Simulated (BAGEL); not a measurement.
**SiH3O3F (SMILES O[Si](O)(O)F): B3LYP/6-31G(d) (density fitting with qzvpp-jkfit, spherical functions)**

Aim: the energy change on altering one bond length of SiH3O3F at B3LYP/6-31G* (density fitting with qzvpp-jkfit, spherical functions), from 2 runs. 

The calculation is run with BAGEL 1.2.2.

## (1) The structure to begin with

SiH3O3F has 8 atoms, charge 0, and is taken as a singlet. As SMILES, `O[Si](O)(O)F`. Geometry: relaxed at PBE0-D4/def2-TZVP. This is one conformer, not always the lowest.

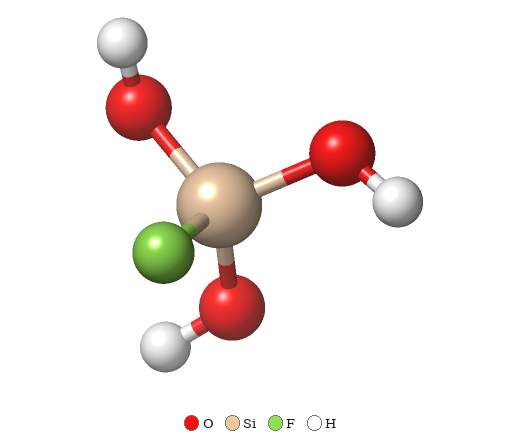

The structure, seen from a chosen angle (oxygen red, silicon light orange, fluorine green, hydrogen white).

## (2) A single-point energy at B3LYP/6-31G(d) (density fitting with qzvpp-jkfit, spherical functions)

job.json reads:

```json
{ "bagel": [

{
  "title": "molecule",
  "basis": "6-31gs.json",
  "df_basis": "qzvpp-jkfit",
  "angstrom": "true",
  "geometry": [
    { "atom": "O", "xyz": [   -0.014900,    1.553700,   -0.307600 ] },
    { "atom": "Si", "xyz": [    0.050600,   -0.048800,   -0.087900 ] },
    { "atom": "O", "xyz": [    0.980100,   -0.392200,    1.192300 ] },
    { "atom": "O", "xyz": [   -1.441000,   -0.634600,    0.141700 ] },
    { "atom": "F", "xyz": [    0.682000,   -0.726300,   -1.385600 ] },
    { "atom": "H", "xyz": [   -0.516400,    1.893600,   -1.049300 ] },
    { "atom": "H", "xyz": [    1.899300,   -0.124100,    1.175200 ] },
    { "atom": "H", "xyz": [   -1.547700,   -1.578300,    0.265400 ] }
  ]
},
{
  "title": "ks",
  "xc_func": "b3lyp"
},
{
  "title": "print",
  "file": "orbitals.molden",
  "orbitals": "true"
}

]}
```

The basis set 6-31G* is read from a file made from the Basis Set Exchange's data (not shown).

On the command line:

```console
$ BAGEL_NUM_THREADS=1 BAGEL job.json > job.out
```

What it wrote:

```text
* using 1 threads per process

  ===============================================================
  ===============================================================

  *** Geometry ***

  { "atom" : "O", "xyz" : [     -0.028157,      2.936067,     -0.581280 ] },
  { "atom" : "Si", "xyz" : [      0.095620,     -0.092219,     -0.166107 ] },
  { "atom" : "O", "xyz" : [      1.852121,     -0.741151,      2.253120 ] },
  { "atom" : "O", "xyz" : [     -2.723095,     -1.199220,      0.267774 ] },
  { "atom" : "F", "xyz" : [      1.288793,     -1.372508,     -2.618405 ] },
  { "atom" : "H", "xyz" : [     -0.975855,      3.578385,     -1.982890 ] },
  { "atom" : "H", "xyz" : [      3.589157,     -0.234515,      2.220806 ] },
  { "atom" : "H", "xyz" : [     -2.924729,     -2.982555,      0.501533 ] },

  Number of auxiliary basis functions:      490

  Since a DF basis is specified, we compute 2- and 3-index integrals:
    o Being stored without compression. Storage requirement is 0.025 GB

  Number of basis functions:       80
  Number of electrons      :       50

    * METHOD: MOLECULE                             0.24

  *** Kohn-Sham DFT ***

    * Removing 15293 points whose weight is below 1.00e-10
    * Grid points: 103955

  === Nuclear Repulsion ===
   270.1001770862

       - DIIS with orbital gradients will be used.

  === KS iteration (b3lyp / 6-31gs.json) ===
      0       -586.27877684          0.14404871           0.35
      1       -581.32715548          0.15419767           0.32
      2       -493.32939336          0.25180426           0.32
      3       -611.35150168          0.10113625           0.32
      4       -616.31941060          0.03996779           0.34
      5       -616.78524268          0.02027243           0.38
      6       -616.91777027          0.01340766           0.37
      7       -616.99416344          0.00110333           0.33
      8       -616.99464327          0.00022610           0.32
      9       -616.99466184          0.00005894           0.32
     10       -616.99466244          0.00004550           0.32
     11       -616.99466330          0.00000621           0.33
     12       -616.99466332          0.00000211           0.32
     13       -616.99466332          0.00000055           0.33
     14       -616.99466332          0.00000016           0.32
     15       -616.99466332          0.00000005           0.32
     16       -616.99466332          0.00000001           0.32
    * SCF iteration converged.

    * Permanent dipole moment:
           (   -0.125089,     0.135402,     0.254393) a.u.

    * METHOD: KS                                   6.19

    * METHOD: PRINT                                0.02

  ===============================================================
```

It took 6.6 s on 1 thread of Arm Neoverse V1, shared host; peak memory 0.42 GiB.

## (3) The distorted shape at the same level

calc.json reads:

```json
{ "bagel" : [

{
  "title" : "molecule",
  "basis" : "6-31gs.json",
  "df_basis" : "qzvpp-jkfit",
  "angstrom" : "true",
  "geometry" : [
    { "atom" : "O", "xyz" : [    0.113138,    2.686123,   -0.456038 ] },
    { "atom" : "Si", "xyz" : [    0.178638,    1.083623,   -0.236338 ] },
    { "atom" : "O", "xyz" : [    1.108138,    0.740223,    1.043862 ] },
    { "atom" : "O", "xyz" : [   -1.312962,    0.497823,   -0.006738 ] },
    { "atom" : "F", "xyz" : [    0.810038,    0.406123,   -1.534038 ] },
    { "atom" : "H", "xyz" : [   -0.388362,    3.026023,   -1.197738 ] },
    { "atom" : "H", "xyz" : [    2.027338,    1.008323,    1.026762 ] },
    { "atom" : "H", "xyz" : [   -1.547700,   -1.578300,    0.265400 ] }
  ]
},
{
  "title" : "ks",
  "xc_func" : "b3lyp"
},
{
  "title" : "print",
  "file" : "orbitals.molden",
  "orbitals" : "true"
}

]}
```

The basis set 6-31G* is read from a file made from the Basis Set Exchange's data (not shown).

On the command line:

```console
$ BAGEL_NUM_THREADS=1 BAGEL calc.json > calc.out
```

What it wrote:

```text
* using 1 threads per process

  ===============================================================
  ===============================================================

  *** Geometry ***

  { "atom" : "O", "xyz" : [      0.213800,      5.076037,     -0.861787 ] },
  { "atom" : "Si", "xyz" : [      0.337577,      2.047751,     -0.446614 ] },
  { "atom" : "O", "xyz" : [      2.094077,      1.398819,      1.972613 ] },
  { "atom" : "O", "xyz" : [     -2.481139,      0.940749,     -0.012733 ] },
  { "atom" : "F", "xyz" : [      1.530750,      0.767461,     -2.898912 ] },
  { "atom" : "H", "xyz" : [     -0.733898,      5.718355,     -2.263397 ] },
  { "atom" : "H", "xyz" : [      3.831114,      1.905454,      1.940299 ] },
  { "atom" : "H", "xyz" : [     -2.924729,     -2.982555,      0.501533 ] },

  Number of auxiliary basis functions:      490

  Since a DF basis is specified, we compute 2- and 3-index integrals:
    o Being stored without compression. Storage requirement is 0.025 GB

  Number of basis functions:       80
  Number of electrons      :       50

    * METHOD: MOLECULE                             0.25

  *** Kohn-Sham DFT ***

    * Removing 14384 points whose weight is below 1.00e-10
    * Grid points: 104864

  === Nuclear Repulsion ===
   265.7814865612

       - DIIS with orbital gradients will be used.

  === KS iteration (b3lyp / 6-31gs.json) ===
      0       -584.19671593          0.14941293           0.36
      1       -569.34373742          0.16582238           0.33
      2       -503.25807326          0.23461490           0.33
      3       -594.74466179          0.15074589           0.33
      4       -612.97615783          0.07604248           0.33
      5       -615.99014829          0.03617921           0.33
      6       -616.32675635          0.02566602           0.33
      7       -616.78485300          0.00579558           0.33
      8       -616.79157020          0.00427610           0.33
      9       -616.80044116          0.00162972           0.33
     10       -616.80029427          0.00159509           0.33
     11       -616.80134742          0.00079805           0.33
     12       -616.80165842          0.00012426           0.33
     13       -616.80164686          0.00020634           0.33
     14       -616.80166643          0.00003089           0.33
     15       -616.80166701          0.00001007           0.33
     16       -616.80166706          0.00000125           0.33
     17       -616.80166705          0.00000261           0.33
     18       -616.80166706          0.00000024           0.33
     19       -616.80166706          0.00000012           0.33
     20       -616.80166706          0.00000008           0.32
     21       -616.80166706          0.00000005           0.33
     22       -616.80166706          0.00000003           0.33
     23       -616.80166706          0.00000002           0.33
     24       -616.80166706          0.00000003           0.33
     25       -616.80166706          0.00000001           0.33
    * SCF iteration converged.

    * Permanent dipole moment:
           (   -0.140644,     0.212438,     0.257148) a.u.

    * METHOD: KS                                   9.09

    * METHOD: PRINT                                0.02

  ===============================================================
```

Run time: 9.6 s. Hardware: 1 thread of Arm Neoverse V1, shared host; peak memory 0.42 GiB.

## (4) Summary of results

Level: B3LYP/6-31G* (density fitting with qzvpp-jkfit, spherical functions).

| quantity | value |
| --- | --- |
| first shape: total energy | -616.99466 Eh |
| first shape: dipole moment | 0.80 D |
| first shape: HOMO energy | -9.01 eV |
| first shape: LUMO energy | 0.76 eV |
| first shape: HOMO–LUMO gap | 9.78 eV |
| distorted shape: total energy | -616.80167 Eh |
| distorted shape: dipole moment | 0.92 D |
| distorted shape: HOMO energy | -8.49 eV |
| distorted shape: LUMO energy | -5.53 eV |
| distorted shape: HOMO–LUMO gap | 2.97 eV |
| energy change with the O4–H8 bond stretched from 0.958 to 2.107 Å | 5.252 eV |

What this shows: One bond (distorted shape) is far stretched, which a spin-restricted single reference describes badly; a broken-symmetry solution may lie lower. With the O4–H8 bond stretched from 0.958 to 2.107 Å the energy rises by 5.25 eV (507 kJ/mol). The first shape isn't relaxed at this level, so the change isn't measured from a minimum. A restricted reference can't describe the breaking bond well at this length.
